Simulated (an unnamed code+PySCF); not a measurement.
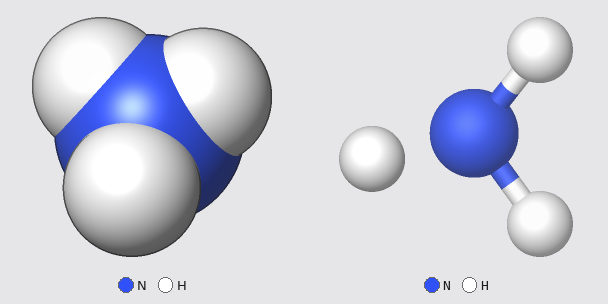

(Drawn from a calculation with the unnamed code+PySCF.)

Two views of one molecule.

Geometry: a fixed input geometry, not necessarily a minimum.

### Which formula does it have?

NH₃, 4 atoms: 1 nitrogen and 3 hydrogen. Judged by distances it falls into 2 fragments: NH2, H.

### How many bonds of each kind are drawn?

2 N–H. Sticks follow a distance rule.
